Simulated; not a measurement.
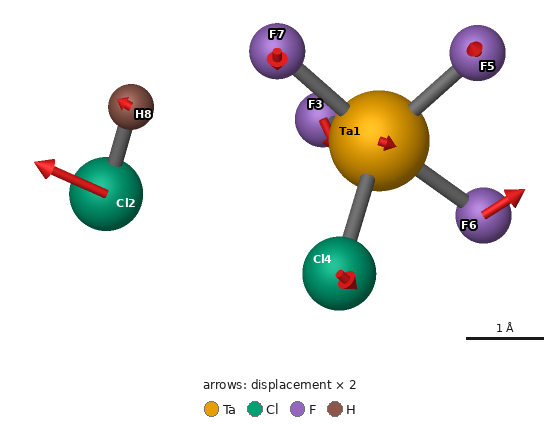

This is a relaxation of TaHCl2F4. The starting structure is drawn; red arrows show the displacements, 2 times their true length. The two geometries are superimposed by the best rigid fit.

A ball-and-stick model, seen face on.

The run was meant to prepare an end point of a later path (reaction) calculation, from a guessed geometry; whether the relaxed structure still is that end point isn't judged here.

Method: RKS B3LYP/def2-SVP.

Input
```yaml
crystal:
  periodic: [false, false, false]
  atoms:
    - { symbol: Ta, position_ang: [-0.399633, 0.273947, -0.241449] }
    - { symbol: Cl, position_ang: [3.253701, 0.019953, -0.522691] }
    - { symbol: F, position_ang: [0.559685, -0.080913, 1.315317] }
    - { symbol: Cl, position_ang: [0.064232, -0.601103, -2.310598] }
    - { symbol: F, position_ang: [-1.883381, 1.391625, -0.208031] }
    - { symbol: F, position_ang: [-1.521733, -1.170498, 0.212754] }
    - { symbol: F, position_ang: [0.69237, 1.833268, -0.49089] }
    - { symbol: H, position_ang: [2.730359, 1.246022, -0.521911] }
basis:
  gaussian: { orbitals: def2-SVP }
hamiltonian:
  xc: b3lyp
relax:
  f_tol: 0.03
  max_steps: 50
output:
  orbitals: {}
```

Run as
```bash
dft run input.yaml --threads 4 --pin off --max-ram 5120MiB --backend cpu --events-out ev --progress --plain --runs-dir out
```

What did the optimiser do to the structure, and how much energy did it gain?

The largest move after the best rigid fit is that of Cl2, 0.54 Å. By element the largest moves are Cl 0.54 Å, F 0.33 Å, Ta 0.12 Å, H 0.11 Å. Near-neighbour distances that change, for instance: Cl2–H8 1.333 → 1.294 Å, Ta1–F7 1.920 → 1.905 Å, Ta1–Cl4 2.294 → 2.285 Å. Bond angles that change, for instance: F3–Ta1–Cl4 125.2° → 117.9°, F3–Ta1–F5 120.7° → 126.8°, F6–Ta1–F7 172.9° → 168.3°. The energy falls by 0.059 eV in 7 accepted moves (9 points after the start). The largest force component goes from 0.98 to 0.0076 eV/Å. The line search rejected the trial steps at points 5, 7 of the run, counted from 0.

Run time: the B3LYP/def2-SVP relaxation behind this (8 atoms in its input) took 31 s of wall time on 4 threads of Arm Neoverse V1, with a peak memory of 0.34 GiB. The host was shared, and the program was a development build.
